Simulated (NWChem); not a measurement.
**Single-point calculation, with input and output: AlH2O2**

- system: AlH2O2, multiplicity 2, SMILES [OH][Al][OH]
- method: B3LYP/def2-SVP, UKS (NWChem 7.3.0)

The geometry comes from this level: PBE0-D4/def2-TZVP.

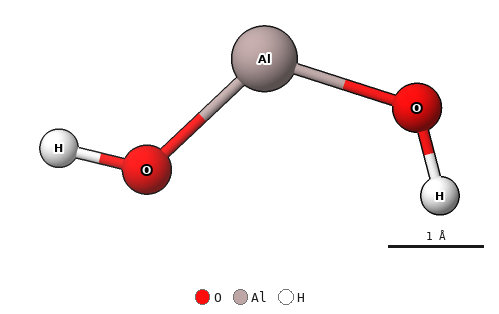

*The structure (ball-and-stick view, seen on its broad side). Sticks mark near contacts.*

**Input file**
```
start mol
memory 2200 mb
charge 0
geometry noautosym nocenter noautoz
  load format xyz mol.xyz
end
basis spherical bse
  O library def2-SVP
  Al library def2-SVP
  H library def2-SVP
end
basis "cd basis" spherical
  O library "dgauss a1 dft coulomb fitting"
  Al library "dgauss a1 dft coulomb fitting"
  H library "dgauss a1 dft coulomb fitting"
end
dft
  xc b3lyp
  mult 2
  grid fine
  convergence energy 1e-08
  maxiter 100
  mulliken
  noprint "final vectors analysis"
end
task dft energy
```

**File mol.xyz**
```
5

O     -1.573500    -0.324600    -0.237500
Al     0.018500    -0.825100     0.065000
O      1.249400     0.348300     0.160000
H     -1.809700     0.595800    -0.359200
H      2.165100     0.131800     0.330400
```

Machine: 1 thread of AMD EPYC (Zen 4), 16 GiB of memory available, shared host.

Command:
```bash
nwchem mol.nw > mol.out
```

**The program's output**
```
Northwest Computational Chemistry Package (NWChem) 7.3.0
             --------------------------------------------------------

           Job information
           ---------------

    nwchem branch   = 7.3.0
    use scalapack   = T
    input           = mol.nw
    prefix          = mol.
    data base       = ./mol.db
    status          = startup
    nproc           =        1

           Memory information
           ------------------

    heap     =     72089596 doubles =      550.0 Mbytes
    stack    =     72089601 doubles =      550.0 Mbytes
    global   =    144179200 doubles =     1100.0 Mbytes (distinct from heap & stack)
    total    =    288358397 doubles =     2200.0 Mbytes
    verify   = yes
    hardfail = no

           Directory information
           ---------------------

  0 permanent = .
  0 scratch   = .

                                NWChem Input Module
                                -------------------

 Scaling coordinates for geometry "geometry" by  1.889725989
 (inverse scale =  0.529177249)

                             Geometry "geometry" -> ""
                             -------------------------

 Output coordinates in angstroms (scale by  1.889725989 to convert to a.u.)

  No.       Tag          Charge          X              Y              Z
 ---- ---------------- ---------- -------------- -------------- --------------
    1 O                    8.0000    -1.57350000    -0.32460000    -0.23750000
    2 Al                  13.0000     0.01850000    -0.82510000     0.06500000
    3 O                    8.0000     1.24940000     0.34830000     0.16000000
    4 H                    1.0000    -1.80970000     0.59580000    -0.35920000
    5 H                    1.0000     2.16510000     0.13180000     0.33040000

      Atomic Mass
      -----------

      O                 15.994910
      Al                26.981540
      H                  1.007825

 Effective nuclear repulsion energy (a.u.)      93.6023773771

            Nuclear Dipole moment (a.u.)
            ----------------------------
        X                 Y               Z
 ---------------- ---------------- ----------------
    -3.7735938266   -18.5365111946     0.3707642390

            XYZ format geometry
            -------------------
     5
 geometry
 O                    -1.57350000    -0.32460000    -0.23750000
 Al                    0.01850000    -0.82510000     0.06500000
 O                     1.24940000     0.34830000     0.16000000
 H                    -1.80970000     0.59580000    -0.35920000
 H                     2.16510000     0.13180000     0.33040000

 ==============================================================================
                                internuclear distances
 ------------------------------------------------------------------------------
       center one      |      center two      | atomic units |  angstroms
 ------------------------------------------------------------------------------
    2 Al               |   1 O                |     3.20501  |     1.69602
    3 O                |   2 Al               |     3.21865  |     1.70323
    4 H                |   1 O                |     1.81033  |     0.95799
    5 H                |   3 O                |     1.80705  |     0.95625
 ------------------------------------------------------------------------------
                         number of included internuclear distances:          4
 ==============================================================================

 ==============================================================================
                                 internuclear angles
 ------------------------------------------------------------------------------
        center 1       |       center 2       |       center 3       |  degrees
 ------------------------------------------------------------------------------
    2 Al               |   1 O                |   4 H                |   122.52
    1 O                |   2 Al               |   3 O                |   119.01
    2 Al               |   3 O                |   5 H                |   123.09
 ------------------------------------------------------------------------------
                            number of included internuclear angles:          3
 ==============================================================================

                      Basis "ao basis" -> "" (spherical)
                      -----
  [basis functions not shown]

 Summary of "ao basis" -> "" (spherical)
 ------------------------------------------------------------------------------
       Tag                 Description            Shells   Functions and Types
 ---------------- ------------------------------  ------  ---------------------
 O                          def2-SVP                 6       14   3s2p1d
 Al                         def2-SVP                 8       18   4s3p1d
 H                          def2-SVP                 3        5   2s1p

                      Basis "cd basis" -> "" (spherical)
                      -----
  [basis functions not shown]

 Summary of "cd basis" -> "" (spherical)
 ------------------------------------------------------------------------------
       Tag                 Description            Shells   Functions and Types
 ---------------- ------------------------------  ------  ---------------------
 O                dgauss a1 dft coulomb fitting     13       31   7s3p3d
 Al               dgauss a1 dft coulomb fitting     17       41   9s4p4d
 H                dgauss a1 dft coulomb fitting      4        4   4s

                                 NWChem DFT Module
                                 -----------------

 Summary of "ao basis" -> "ao basis" (spherical)
 ------------------------------------------------------------------------------
       Tag                 Description            Shells   Functions and Types
 ---------------- ------------------------------  ------  ---------------------
 O                          def2-SVP                 6       14   3s2p1d
 Al                         def2-SVP                 8       18   4s3p1d
 H                          def2-SVP                 3        5   2s1p

  Caching 1-el integrals
  itol2e modified to match energy
  convergence criterion.
  tol_rho modified to match energy
  convergence criterion.

            General Information
            -------------------
          SCF calculation type: DFT
          Wavefunction type:  spin polarized.
          No. of atoms     :     5
          No. of electrons :    31
           Alpha electrons :    16
            Beta electrons :    15
          Charge           :     0
          Spin multiplicity:     2
          Use of symmetry is: off; symmetry adaption is: off
          Maximum number of iterations: 100
          AO basis - number of functions:    56
                     number of shells:    26
          A Charge density fitting basis will be used.
          CD basis - number of functions:   111
                     number of shells:    51
          Convergence on energy requested:  1.00D-08
          Convergence on density requested:  1.00D-05
          Convergence on gradient requested:  5.00D-04

              XC Information
              --------------
                         B3LYP Method XC Potential
                     Hartree-Fock (Exact) Exchange  0.200
                        Slater Exchange Functional  0.800 local
                    Becke 1988 Exchange Functional  0.720 non-local
              Lee-Yang-Parr Correlation Functional  0.810
                  VWN I RPA Correlation Functional  0.190 local

             Grid Information
             ----------------
          Grid used for XC integration:  fine
          Radial quadrature: Mura-Knowles
          Angular quadrature: Lebedev.
          Tag              B.-S. Rad. Rad. Pts. Rad. Cut. Ang. Pts.
          ---              ---------- --------- --------- ---------
          O                   0.60       70          11.0       590
          Al                  1.25      123           9.0       770
          H                   0.35       60          11.0       590
          Grid pruning is: on
          Number of quadrature shells:   383
          Spatial weights used:  Erf1

          Convergence Information
          -----------------------
          Convergence aids based upon iterative change in
          total energy or number of iterations.
          Levelshifting, if invoked, occurs when the
          HOMO/LUMO gap drops below (HL_TOL):  1.00D-02
          DIIS, if invoked, will attempt to extrapolate
          using up to (NFOCK): 10 stored Fock matrices.

                    Damping( 0%)  Levelshifting(0.5)       DIIS
                  --------------- ------------------- ---------------
          dE  on:    start            ASAP                start
          dE off:    2 iters        100 iters           100 iters

      Screening Tolerance Information
      -------------------------------
          Density screening/tol_rho:  1.00D-11
          AO Gaussian exp screening on grid/accAOfunc:  18
          CD Gaussian exp screening on grid/accCDfunc:  20
          XC Gaussian exp screening on grid/accXCfunc:  20
          Schwarz screening/accCoul:  1.00D-09

      Superposition of Atomic Density Guess
      -------------------------------------

 Sum of atomic energies:        -392.17228297

      Non-variational initial energy
      ------------------------------

 Total energy =    -392.660163
 1-e energy   =    -729.092922
 2-e energy   =     242.830382
 HOMO         =      -0.179429
 LUMO         =       0.046120

   Time after variat. SCF:      0.1

      3 Center 2 Electron Integral Information
      ----------------------------------------
          Maximum number of 3-center 2e- integrals is:          348096.
            This is reduced with Schwarz screening to:          233655.
            Incore requires a per proc buffer size of:          209791.
          Minimum dble words available (all nodes) is:       144173892
                   This is reduced (for later use) to:       143837467
                      proc 0 Suggested buffer size is:          209791
                         Max Suggested buffer size is:          209791
                              no. integral batches is:            1000

           0.210 MW buffer allocated for incore 3-center
          2e- integral storage on stack.

     ---------------------------------------------
      Total Density - Mulliken Population Analysis
     ---------------------------------------------

    Atom       Charge   Shell Charges
 -----------   ------   -------------------------------------------------------
    1 O    8     8.88   1.99  1.12  0.63  3.14  2.00  0.00
    2 Al  13    11.92   2.00  1.99  0.75  0.44  5.93  0.41  0.20  0.18
    3 O    8     8.87   1.99  1.12  0.63  3.14  1.99  0.00
    4 H    1     0.67   0.52  0.08  0.06
    5 H    1     0.66   0.52  0.07  0.06

     --------------------------------------------
      Spin Density - Mulliken Population Analysis
     --------------------------------------------

    Atom       Charge   Shell Charges
 -----------   ------   -------------------------------------------------------
    1 O    8     0.04   0.00  0.02 -0.01  0.03  0.00  0.00
    2 Al  13     0.86   0.00  0.00  0.29  0.42  0.00  0.06  0.07  0.02
    3 O    8     0.06   0.00  0.01 -0.01  0.05  0.01  0.00
    4 H    1     0.02   0.01  0.02  0.00
    5 H    1     0.01   0.00  0.01  0.00
   Time prior to 1st pass:      0.1

 Grid_pts file          = ./mol.gridpts.0
 Record size in doubles =  12289        No. of grid_pts per rec  =   3070
 Max. records in memory =    107        Max. recs in file   = *********

           Memory utilization after 1st SCF pass:
           Heap Space remaining (MW):       37.22            37215444
          Stack Space remaining (MW):       71.88            71878108

   convergence    iter        energy       DeltaE   RMS-Dens  Diis-err    time
 ---------------- ----- ----------------- --------- --------- ---------  ------
 d= 0,ls=0.0,diis     1   -393.8659976341 -4.87D+02  1.48D-02  2.50D-01     0.6
                                                     1.32D-02  2.40D-01
 d= 0,ls=0.0,diis     2   -393.6483325406  2.18D-01  7.82D-03  8.18D-01     1.0
                                                     9.01D-03  8.09D-01
 d= 0,ls=0.0,diis     3   -393.9845382568 -3.36D-01  1.24D-03  5.06D-03     1.5
                                                     9.64D-04  4.79D-03
 d= 0,ls=0.0,diis     4   -393.9856083354 -1.07D-03  5.48D-04  2.93D-03     1.9
                                                     5.62D-04  2.87D-03
 d= 0,ls=0.0,diis     5   -393.9867106345 -1.10D-03  1.65D-04  1.88D-04     2.3
                                                     1.40D-04  1.86D-04
  Resetting Diis
 d= 0,ls=0.0,diis     6   -393.9867918960 -8.13D-05  6.51D-05  2.81D-06     2.8
                                                     3.79D-05  1.72D-06
 d= 0,ls=0.0,diis     7   -393.9867947535 -2.86D-06  1.16D-05  2.35D-07     3.2
                                                     1.43D-05  1.51D-07
 d= 0,ls=0.0,diis     8   -393.9867949131 -1.60D-07  5.07D-06  7.29D-08     3.6
                                                     4.83D-06  1.13D-07
 d= 0,ls=0.0,diis     9   -393.9867949493 -3.62D-08  2.73D-06  4.39D-08     4.1
                                                     1.63D-06  2.49D-08
 d= 0,ls=0.0,diis    10   -393.9867949649 -1.56D-08  1.25D-06  2.07D-09     4.5
                                                     2.19D-06  4.43D-09
 d= 0,ls=0.0,diis    11   -393.9867949684 -3.55D-09  1.14D-07  5.14D-11     5.0
                                                     1.47D-07  8.15D-11

         Total DFT energy =     -393.986794968399
      One electron energy =     -732.410387342532
           Coulomb energy =      281.524286852651
    Exchange-Corr. energy =      -36.703071855639
 Nuclear repulsion energy =       93.602377377121

 Numeric. integr. density =       31.000000329994

     Total iterative time =      4.8s

     ---------------------------------------------
      Total Density - Mulliken Population Analysis
     ---------------------------------------------

    Atom       Charge   Shell Charges
 -----------   ------   -------------------------------------------------------
    1 O    8     8.44   1.99  1.07  0.64  2.89  1.85  0.01
    2 Al  13    12.48   2.00  1.98  0.82  0.28  5.92  0.73  0.46  0.29
    3 O    8     8.43   1.99  1.07  0.64  2.88  1.84  0.01
    4 H    1     0.83   0.68  0.08  0.07
    5 H    1     0.82   0.69  0.06  0.07

     --------------------------------------------
      Spin Density - Mulliken Population Analysis
     --------------------------------------------

    Atom       Charge   Shell Charges
 -----------   ------   -------------------------------------------------------
    1 O    8     0.01   0.00  0.01 -0.01  0.02 -0.01  0.00
    2 Al  13     0.89   0.00  0.00  0.26  0.29  0.00  0.16  0.15  0.02
    3 O    8     0.08   0.00  0.01 -0.01  0.07  0.01  0.00
    4 H    1     0.02   0.01  0.01  0.00
    5 H    1    -0.01  -0.00 -0.00  0.00

     -------------------------------------------
      Total Density - Lowdin Population Analysis
     -------------------------------------------

    Atom       Charge   Shell Charges
 -----------   ------   -------------------------------------------------------
    1 O    8     8.22   1.97  0.87  0.60  2.72  2.05  0.01
    2 Al  13    12.71   2.00  1.94  0.62  0.40  5.81  0.89  0.59  0.47
    3 O    8     8.22   1.97  0.87  0.60  2.72  2.05  0.01
    4 H    1     0.93   0.56  0.18  0.19
    5 H    1     0.92   0.56  0.18  0.19

     ------------------------------------------
      Spin Density - Lowdin Population Analysis
     ------------------------------------------

    Atom       Charge   Shell Charges
 -----------   ------   -------------------------------------------------------
    1 O    8     0.03   0.00  0.01  0.00  0.02 -0.01  0.00
    2 Al  13     0.87   0.00  0.02  0.19  0.27  0.01  0.18  0.16  0.04
    3 O    8     0.08   0.00  0.01 -0.00  0.07  0.00  0.00
    4 H    1     0.02   0.01  0.01  0.00
    5 H    1     0.01  -0.00  0.01  0.00

   alpha - beta orbital overlaps
   -----------------------------

   alpha      1      2      3      4      5      6      7      8      9     10
    beta      1      2      3      4      5      7      6      8      9     10
 overlap   1.000  1.000  1.000  1.000  1.000  0.880  0.880  0.987  0.987  0.996

   alpha     11     12     13     14     15     16     17     18     19     20
    beta     11     12     13     14     15     16     17     18     19     21
 overlap   0.997  0.979  0.982  1.000  1.000  0.986  0.998  0.986  0.988  0.854

   alpha     21     22     23     24     25     26     27     28     29     30
    beta     20     22     23     24     25     26     27     28     30     29
 overlap   0.857  0.992  0.994  0.988  0.996  0.987  0.992  0.999  0.795  0.797

   alpha     31     32     33     34     35     36     37     38     39     40
    beta     31     32     33     34     35     36     37     38     39     40
 overlap   0.996  0.999  1.000  0.998  1.000  0.997  0.999  0.998  1.000  1.000

   alpha     41     42     43     44     45     46     47     48     49     50
    beta     41     42     43     44     45     46     47     48     49     50
 overlap   0.999  0.999  1.000  1.000  0.998  0.998  0.997  0.997  0.998  0.998

   alpha     51     52     53     54     55     56
    beta     51     52     53     54     55     56
 overlap   1.000  1.000  1.000  1.000  1.000  1.000

     --------------------------
     Expectation value of S2:
     --------------------------
      <S2> =      0.7513 (Exact =     0.7500)

 center of mass
 --------------
 x =  -0.13406312 y =  -0.65535080 z =   0.01503331

 moments of inertia (a.u.)
 ------------------
          59.625378159638         -44.347611376886         -37.916798593014
         -44.347611376886         264.112479395181          -2.406354737292
         -37.916798593014          -2.406354737292         311.868549965436

     Multipole analysis of the density
     ---------------------------------

     L   x y z        total         alpha         beta         nuclear
     -   - - -        -----         -----         ----         -------
     0   0 0 0     -0.000000    -16.000000    -15.000000     31.000000

     1   1 0 0      0.523252      1.947105      2.349740     -3.773594
     1   0 1 0      0.062454     10.679429      7.919537    -18.536511
     1   0 0 1      0.079690     -0.290477     -0.000597      0.370764

     2   2 0 0    -16.339177    -81.546055    -78.572536    143.779413
     2   1 1 0     -2.993509    -12.818411    -13.658765     23.483666
     2   1 0 1      0.329210    -10.546429    -10.443286     21.318925
     2   0 2 0    -17.813843    -33.980193    -23.244071     39.410421
     2   0 1 1     -0.389631     -0.148099     -0.937496      0.695964
     2   0 0 2    -16.630322    -11.423316     -8.596531      3.389525

 Task  times  cpu:        5.0s     wall:        5.0s
 Total times  cpu:        5.0s     wall:        5.0s
```

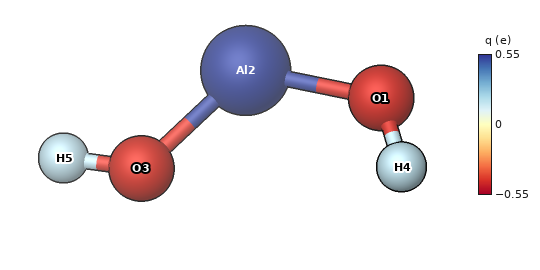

*Mulliken charges, as the colour of each atom (ball-and-stick view, seen at a tilt; atoms are numbered from 1 in the order of the input).*

By element: O −0.44 to −0.43, Al +0.52 and H +0.17 to +0.18 e.

**Results in brief**

- outcome: converged
- total energy: −393.986795 hartree
- basis functions: 56
- ⟨S²⟩: 0.751
- dipole moment: 1.35 D
- wall time: 5.7 s
- peak memory: 0.11 GiB
